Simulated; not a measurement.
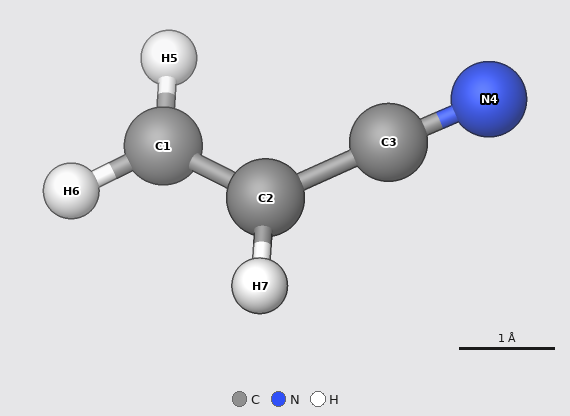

Figure 1. The starting structure (ball-and-stick view, seen at a tilt; atoms are numbered from 1 in the order of the input). Bond lengths as drawn: C–C 1.33 to 1.42 Å, C–H 1.08 Å and C–N 1.15 Å.

**Geometry relaxation of C₃H₃N**

- system: C₃H₃N
- method: MP2/6-31G*, RHF

The geometry comes from this level: PBE0-D4/def2-TZVP. Figures and captions count atoms from 1; the log counts them from 0 in places.

## The program's output
```
The last accepted step is kept in runs//last_step.txt (removed where the run ends without a failure and the disk answers)
Functional definition: HF
  name "HF"
  exchange = exact_x
  correlation = 0
these checks for a lower state are left out or cut short: cluster_reference
747 factors; integrals over basis functions are off by at most 4.0e-4 eV
mean field evaluation 1: about -4616.7571 eV, gradient 3.2e1 eV
mean field evaluation 2: about -4616.7575 eV, gradient 3.2e1 eV
mean field evaluation 4: about -4619.5277 eV, gradient 4.1e0 eV
mean field evaluation 8: about -4619.5905 eV, gradient 3.0e-4 eV
mean field -4619.59045775 eV, -169.7668180515 hartree, gradient 1.7e-6 eV, S^2 0.000000; 0 other end points of the search recorded, 0 dependent functions left out; unrestricted orbitals would lower it
4 core orbitals not correlated: weight in the atoms' cores, before any rotation towards them, 1.000 or more for the frozen orbitals, at most 0.000 for the correlated occupied ones
reference -4619.59045775 eV, -169.7668180515 hartree; 10, 10 occupied and 52, 52 virtual orbitals, 747 factors
second order -14.39598190 eV of doubles, -0.00000000 eV of singles
the calculation of the forces begins
relax step   1: F+E_penalty+E_count = -4633.98643966 eV  Δ(F+E_penalty+E_count) = +0.000e0 eV  max|allowed force component| = 3.593e0 eV/Å  Δτ_max = 0.0000 Å  (41 SCF iters, accepted)
these checks for a lower state are left out or cut short: starts, cluster_reference, orbital_swaps, neighbouring_geometries, increment
747 factors; integrals over basis functions are off by at most 4.0e-4 eV
mean field evaluation 16: about -4619.4568 eV, gradient 2.8e-2 eV
mean field -4619.45675800 eV, -169.7619046761 hartree, gradient 2.7e-6 eV, S^2 0.000000; 0 other end points of the search recorded, 0 dependent functions left out; unrestricted orbitals would lower it
4 core orbitals not correlated: weight in the atoms' cores, before any rotation towards them, 1.000 or more for the frozen orbitals, at most 0.000 for the correlated occupied ones
reference -4619.45675800 eV, -169.7619046761 hartree; 10, 10 occupied and 52, 52 virtual orbitals, 747 factors
second order -14.59175521 eV of doubles, -0.00000000 eV of singles
the calculation of the forces begins
relax step   2: F+E_penalty+E_count = -4634.04851320 eV  Δ(F+E_penalty+E_count) = -6.207e-2 eV  max|allowed force component| = 1.399e-1 eV/Å  Δτ_max = 0.0338 Å  (36 SCF iters, accepted)
these checks for a lower state are left out or cut short: starts, cluster_reference, orbital_swaps, neighbouring_geometries, increment
747 factors; integrals over basis functions are off by at most 4.0e-4 eV
mean field -4619.44939543 eV, -169.7616341068 hartree, gradient 2.3e-6 eV, S^2 0.000000; 0 other end points of the search recorded, 0 dependent functions left out; unrestricted orbitals would lower it
4 core orbitals not correlated: weight in the atoms' cores, before any rotation towards them, 1.000 or more for the frozen orbitals, at most 0.000 for the correlated occupied ones
reference -4619.44939543 eV, -169.7616341068 hartree; 10, 10 occupied and 52, 52 virtual orbitals, 747 factors
second order -14.59966167 eV of doubles, -0.00000000 eV of singles
the calculation of the forces begins
relax step   3: F+E_penalty+E_count = -4634.04905710 eV  Δ(F+E_penalty+E_count) = -5.439e-4 eV  max|allowed force component| = 2.487e-2 eV/Å  Δτ_max = 0.0034 Å  (40 SCF iters, accepted)
these checks for a lower state are left out or cut short: starts, cluster_reference, orbital_swaps, neighbouring_geometries, increment
747 factors; integrals over basis functions are off by at most 4.0e-4 eV
mean field evaluation 32: about -4619.4487 eV, gradient 1.7e-1 eV
mean field -4619.44889406 eV, -169.7616156819 hartree, gradient 2.3e-6 eV, S^2 0.000000; 0 other end points of the search recorded, 0 dependent functions left out; unrestricted orbitals would lower it
4 core orbitals not correlated: weight in the atoms' cores, before any rotation towards them, 1.000 or more for the frozen orbitals, at most 0.000 for the correlated occupied ones
reference -4619.44889406 eV, -169.7616156819 hartree; 10, 10 occupied and 52, 52 virtual orbitals, 747 factors
second order -14.60021724 eV of doubles, -0.00000000 eV of singles
the calculation of the forces begins
relax step   4: F+E_penalty+E_count = -4634.04911131 eV  Δ(F+E_penalty+E_count) = -5.421e-5 eV  max|allowed force component| = 8.980e-3 eV/Å  Δτ_max = 0.0025 Å  (39 SCF iters, accepted)
these checks for a lower state are left out or cut short: starts, cluster_reference, orbital_swaps, neighbouring_geometries, increment
747 factors; integrals over basis functions are off by at most 4.0e-4 eV
mean field -4619.45158414 eV, -169.7617145403 hartree, gradient 2.2e-6 eV, S^2 0.000000; 0 other end points of the search recorded, 0 dependent functions left out; unrestricted orbitals would lower it
4 core orbitals not correlated: weight in the atoms' cores, before any rotation towards them, 1.000 or more for the frozen orbitals, at most 0.000 for the correlated occupied ones
reference -4619.45158414 eV, -169.7617145403 hartree; 10, 10 occupied and 52, 52 virtual orbitals, 747 factors
second order -14.59752578 eV of doubles, -0.00000000 eV of singles
the calculation of the forces begins
relax step   5: F+E_penalty+E_count = -4634.04910992 eV  Δ(F+E_penalty+E_count) = +1.387e-6 eV  max|allowed force component| = 3.829e-2 eV/Å  Δτ_max = 0.0014 Å  (36 SCF iters, rejected (line search))
these checks for a lower state are left out or cut short: starts, cluster_reference, orbital_swaps, neighbouring_geometries, increment
747 factors; integrals over basis functions are off by at most 4.0e-4 eV
mean field -4619.44946000 eV, -169.7616364797 hartree, gradient 1.1e-6 eV, S^2 0.000000; 0 other end points of the search recorded, 0 dependent functions left out; unrestricted orbitals would lower it
4 core orbitals not correlated: weight in the atoms' cores, before any rotation towards them, 1.000 or more for the frozen orbitals, at most 0.000 for the correlated occupied ones
reference -4619.44946000 eV, -169.7616364797 hartree; 10, 10 occupied and 52, 52 virtual orbitals, 747 factors
second order -14.59965966 eV of doubles, -0.00000000 eV of singles
the calculation of the forces begins
relax step   6: F+E_penalty+E_count = -4634.04911966 eV  Δ(F+E_penalty+E_count) = -8.358e-6 eV  max|allowed force component| = 3.911e-3 eV/Å  Δτ_max = 0.0007 Å  (31 SCF iters, accepted)
these checks for a lower state are left out or cut short: starts, cluster_reference, orbital_swaps, neighbouring_geometries, increment
747 factors; integrals over basis functions are off by at most 4.0e-4 eV
mean field evaluation 64: about -4619.4496 eV, gradient 2.3e-6 eV
mean field -4619.44962414 eV, -169.7616425117 hartree, gradient 2.3e-6 eV, S^2 0.000000; 0 other end points of the search recorded, 0 dependent functions left out; unrestricted orbitals would lower it
4 core orbitals not correlated: weight in the atoms' cores, before any rotation towards them, 1.000 or more for the frozen orbitals, at most 0.000 for the correlated occupied ones
reference -4619.44962414 eV, -169.7616425117 hartree; 10, 10 occupied and 52, 52 virtual orbitals, 747 factors
second order -14.59950846 eV of doubles, -0.00000000 eV of singles
the calculation of the forces begins
relax step   7: F+E_penalty+E_count = -4634.04913260 eV  Δ(F+E_penalty+E_count) = -1.293e-5 eV  max|allowed force component| = 2.508e-3 eV/Å  Δτ_max = 0.0029 Å  (38 SCF iters, accepted)
these checks for a lower state are left out or cut short: starts, cluster_reference, orbital_swaps, neighbouring_geometries, increment
747 factors; integrals over basis functions are off by at most 4.0e-4 eV
mean field -4619.44963642 eV, -169.7616429629 hartree, gradient 3.0e-6 eV, S^2 0.000000; 0 other end points of the search recorded, 0 dependent functions left out; unrestricted orbitals would lower it
4 core orbitals not correlated: weight in the atoms' cores, before any rotation towards them, 1.000 or more for the frozen orbitals, at most 0.000 for the correlated occupied ones
reference -4619.44963642 eV, -169.7616429629 hartree; 10, 10 occupied and 52, 52 virtual orbitals, 747 factors
second order -14.59949927 eV of doubles, -0.00000000 eV of singles
the calculation of the forces begins
relax step   8: F+E_penalty+E_count = -4634.04913568 eV  Δ(F+E_penalty+E_count) = -3.088e-6 eV  max|allowed force component| = 1.097e-3 eV/Å  Δτ_max = 0.0010 Å  (30 SCF iters, accepted)
```

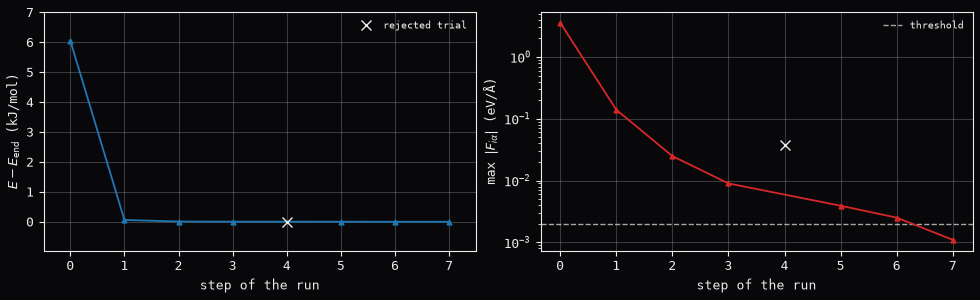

Figure 2. Progress of the relaxation, step by step (the first geometry is step 0 here and step 1 in the log).

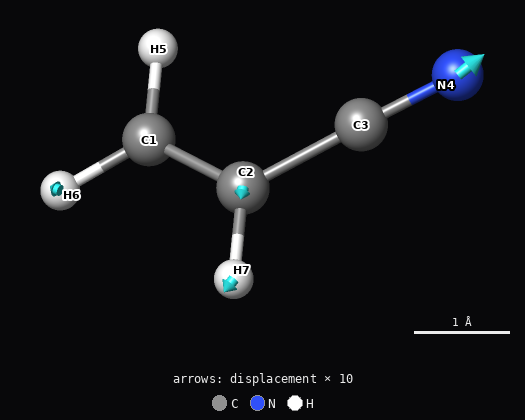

Figure 3. The starting structure with the displacements as teal arrows, magnified 10 times (ball-and-stick view, seen at a tilt). The two geometries are laid on each other by the best rigid fit. The largest move after the best rigid fit is that of N4, 0.036 Å. By element the largest moves are N 0.036 Å, H 0.018 Å, C 0.014 Å. Distances before and after: C3–N4 1.152 → 1.183 Å, C1–C2 1.329 → 1.342 Å, C2–C3 1.423 → 1.434 Å. The energy falls by 6.05 kJ/mol in 7 geometry steps. Largest force component: 3.6 eV/Å at the start, 0.0011 eV/Å at the end. The line search rejected the trial step at point 4 (counted from 0) and went back. (Atoms are counted from 1 in the order of the input.)

```
these checks for a lower state are left out or cut short: cluster_reference
747 factors; integrals over basis functions are off by at most 4.0e-4 eV
mean field -4619.44963642 eV, -169.7616429629 hartree, gradient 3.0e-6 eV, S^2 0.000000; 1 other end points of the search recorded, 0 dependent functions left out; unrestricted orbitals would lower it
4 core orbitals not correlated: weight in the atoms' cores, before any rotation towards them, 1.000 or more for the frozen orbitals, at most 0.000 for the correlated occupied ones
reference -4619.44963642 eV, -169.7616429629 hartree; 10, 10 occupied and 52, 52 virtual orbitals, 747 factors
second order -14.59949927 eV of doubles, -0.00000000 eV of singles
the calculation of the forces begins
Total energy: -4634.04913568 eV, -170.2981646650 hartree
Atom 0 at    -0.544034     0.836201    -0.352496 Å, force     0.000644    -0.000130     0.000409 eV/Å
Atom 1 at     0.380830     0.112129     0.296934 Å, force    -0.000233    -0.000157    -0.000195 eV/Å
Atom 2 at     0.416989    -1.319649     0.221306 Å, force    -0.000116     0.001097     0.000093 eV/Å
Atom 3 at     0.460172    -2.500891     0.169111 Å, force     0.000040    -0.000868    -0.000130 eV/Å
Atom 4 at    -1.307161     0.368429    -0.965087 Å, force    -0.000469    -0.000013    -0.000271 eV/Å
Atom 5 at    -0.549572     1.917809    -0.278801 Å, force     0.000103    -0.000260     0.000003 eV/Å
Atom 6 at     1.142776     0.585962     0.909032 Å, force     0.000031     0.000331     0.000090 eV/Å
Dipole moment:    -0.081924     0.785210    -0.005647 e Å
Checks for a lower state left out: cluster_reference
```

## Trajectory as extended XYZ (Å, eV, eV/Å), 8 frames, from step=1 to step=8
```
7
Properties=species:S:1:pos:R:3:forces:R:3 step=1 energy=-4633.98644
C    -0.5408    0.8296   -0.3506   -0.4751   0.3604  -0.3345
C     0.3716    0.1052    0.2894    0.5520   0.0083   0.4195
C     0.4133   -1.3159    0.2188   -0.1806   3.1008   0.0859
N     0.4651   -2.4657    0.1754    0.1581  -3.5930  -0.1386
H    -1.3046    0.3667   -0.9633   -0.0573   0.0042  -0.0431
H    -0.5405    1.9094   -0.2725   -0.0226   0.0515  -0.0136
H     1.1360    0.5707    0.9028    0.0255   0.0678   0.0243
7
Properties=species:S:1:pos:R:3:forces:R:3 step=2 energy=-4634.04851
C    -0.5442    0.8371   -0.3525   -0.1099   0.0560  -0.0794
C     0.3765    0.1099    0.2935    0.1399   0.0259   0.1077
C     0.4161   -1.3190    0.2207   -0.0198  -0.0500  -0.0184
N     0.4673   -2.4995    0.1745   -0.0009  -0.0689  -0.0057
H    -1.3088    0.3735   -0.9659   -0.0118  -0.0046  -0.0094
H    -0.5469    1.9181   -0.2769    0.0022   0.0165   0.0031
H     1.1400    0.5798    0.9065    0.0004   0.0251   0.0021
7
Properties=species:S:1:pos:R:3:forces:R:3 step=3 energy=-4634.04906
C    -0.5447    0.8376   -0.3529   -0.0138  -0.0096  -0.0109
C     0.3786    0.1106    0.2951    0.0249   0.0212   0.0210
C     0.4164   -1.3206    0.2208   -0.0047  -0.0241  -0.0058
N     0.4655   -2.5019    0.1731   -0.0053   0.0049  -0.0036
H    -1.3090    0.3727   -0.9662   -0.0004  -0.0029  -0.0004
H    -0.5483    1.9189   -0.2777    0.0037   0.0037   0.0027
H     1.1415    0.5826    0.9078   -0.0044   0.0068  -0.0029
7
Properties=species:S:1:pos:R:3:forces:R:3 step=4 energy=-4634.04911
C    -0.5445    0.8370   -0.3527   -0.0004  -0.0062  -0.0017
C     0.3796    0.1114    0.2962    0.0019   0.0031   0.0002
C     0.4161   -1.3205    0.2206    0.0048  -0.0045   0.0044
N     0.4636   -2.5018    0.1715   -0.0056   0.0090  -0.0037
H    -1.3084    0.3709   -0.9657    0.0015  -0.0004   0.0013
H    -0.5485    1.9186   -0.2783    0.0001  -0.0003   0.0010
H     1.1421    0.5844    0.9084   -0.0023  -0.0005  -0.0014
7
Properties=species:S:1:pos:R:3:forces:R:3 step=5 energy=-4634.04911 accepted=F
C    -0.5444    0.8367   -0.3526   -0.0015  -0.0098  -0.0033
C     0.3798    0.1112    0.2961    0.0062   0.0101   0.0039
C     0.4174   -1.3206    0.2212   -0.0091   0.0383  -0.0006
N     0.4624   -2.5015    0.1710    0.0012  -0.0357  -0.0032
H    -1.3083    0.3710   -0.9658    0.0008  -0.0039   0.0003
H    -0.5487    1.9182   -0.2782    0.0020   0.0012   0.0028
H     1.1418    0.5850    0.9083    0.0005  -0.0002   0.0000
7
Properties=species:S:1:pos:R:3:forces:R:3 step=6 energy=-4634.04912
C    -0.5444    0.8368   -0.3527    0.0000  -0.0018   0.0000
C     0.3798    0.1115    0.2962    0.0013   0.0011   0.0001
C     0.4164   -1.3203    0.2208    0.0022   0.0011   0.0025
N     0.4631   -2.5016    0.1711   -0.0039   0.0011  -0.0030
H    -1.3083    0.3707   -0.9657    0.0009  -0.0016   0.0003
H    -0.5486    1.9184   -0.2782   -0.0002  -0.0012   0.0001
H     1.1420    0.5846    0.9084   -0.0002   0.0014   0.0000
7
Properties=species:S:1:pos:R:3:forces:R:3 step=7 energy=-4634.04913
C    -0.5441    0.8362   -0.3526   -0.0005   0.0009   0.0004
C     0.3808    0.1120    0.2966    0.0012  -0.0005   0.0022
C     0.4168   -1.3198    0.2213    0.0025   0.0006  -0.0015
N     0.4605   -2.5010    0.1698   -0.0010  -0.0003  -0.0003
H    -1.3071    0.3690   -0.9658   -0.0010  -0.0008   0.0014
H    -0.5498    1.9177   -0.2778    0.0008   0.0010  -0.0025
H     1.1429    0.5859    0.9085   -0.0020  -0.0009   0.0004
7
Properties=species:S:1:pos:R:3:forces:R:3 step=8 energy=-4634.04914
C    -0.5440    0.8362   -0.3525    0.0006  -0.0001   0.0004
C     0.3808    0.1121    0.2969   -0.0002  -0.0002  -0.0002
C     0.4170   -1.3196    0.2213   -0.0001   0.0011   0.0001
N     0.4602   -2.5009    0.1691    0.0000  -0.0009  -0.0001
H    -1.3072    0.3684   -0.9651   -0.0005   0.0000  -0.0003
H    -0.5496    1.9178   -0.2788    0.0001  -0.0003   0.0000
H     1.1428    0.5860    0.9090    0.0000   0.0003   0.0001
```

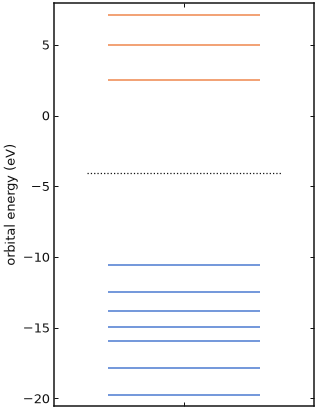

Figure 4. Orbital energies near the frontier (SCF reference); the dotted line parts filled from empty levels, and levels within 0.02 eV of each other stand side by side. Highest filled −10.59 eV, lowest empty 2.51 eV, 13.10 eV apart.

This output came from the following input.

## Input
```yaml
crystal:
  periodic: [false, false, false]
  atoms:
    - {symbol: C, position_ang: [-0.540840, 0.829550, -0.350560]}
    - {symbol: C, position_ang: [0.371580, 0.105220, 0.289410]}
    - {symbol: C, position_ang: [0.413320, -1.315880, 0.218830]}
    - {symbol: "N", position_ang: [0.465120, -2.465750, 0.175380]}
    - {symbol: H, position_ang: [-1.304630, 0.366690, -0.963300]}
    - {symbol: H, position_ang: [-0.540500, 1.909410, -0.272510]}
    - {symbol: H, position_ang: [1.135950, 0.570750, 0.902750]}
basis:
  gaussian:
    orbitals: "6-31G*"
correlation:
  method: mp2
relax:
  f_tol: 0.002
output:
  orbitals: {seedname: orbitals}
```

Command:
```bash
dft run run.yaml --threads 1 --pin off --max-ram 3480MiB --events-out events.jsonl --progress --plain --runs-dir runs
```

## Results in brief

```csv
quantity,value
outcome,converged
total energy,−170.298165 hartree
SCF energy,−169.761643 hartree
MP2 energy,−170.298165 hartree
correlation energy,−0.536522 hartree
basis functions,66
largest force,0.001 eV/Å
SCF solution under orbital rotations,stable within restricted orbitals
HOMO of the SCF reference,−10.59 eV
LUMO of the SCF reference,2.51 eV
hardware,"1 thread of Arm Neoverse V1, 24 GiB of memory available, shared host"
wall time,13 s
peak memory,0.13 GiB
```
